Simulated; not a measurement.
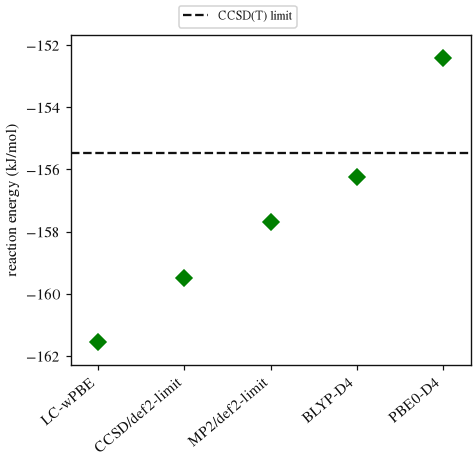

Electronic reaction energy of BSiH₃OClF (O[SiH2]B(F)Cl) + HF (F) → BClF₂ (FB(F)Cl) + SiH₄O (O[SiH3]) (SMILES in brackets) at several levels (functionals in def2-TZVPP unless a basis is named), isolated molecules at PBE0-D4 triple-zeta geometries, minima by their frequencies, no zero-point or thermal terms. The line is frozen-core CCSD(T) at the basis limit (MP2 extrapolated from triple and quadruple zeta, plus CCSD(T) less MP2 in a smaller set). No dispersion term is added to LC-wPBE. The limit lies 7.2 kJ/mol from CCSD(T)/def2-TZVPP, so the line itself is uncertain by a part of that.

Which level comes closest to the line (CCSD(T) limit), and which misses most?

Closest BLYP-D4 (−156.2 kJ/mol), against −155.5 kJ/mol; farthest LC-wPBE (−161.5 kJ/mol).

Give the values.

| level | kJ/mol | less CCSD(T) limit |
| --- | --- | --- |
| LC-wPBE | −161.5 | −6.1 |
| CCSD/def2-limit | −159.5 | −4.0 |
| MP2/def2-limit | −157.7 | −2.2 |
| BLYP-D4 | −156.2 | −0.8 |
| PBE0-D4 | −152.4 | 3.1 |
| CCSD(T) limit | −155.5 | 0.0 |

Caveats: one conformer of each flexible molecule.
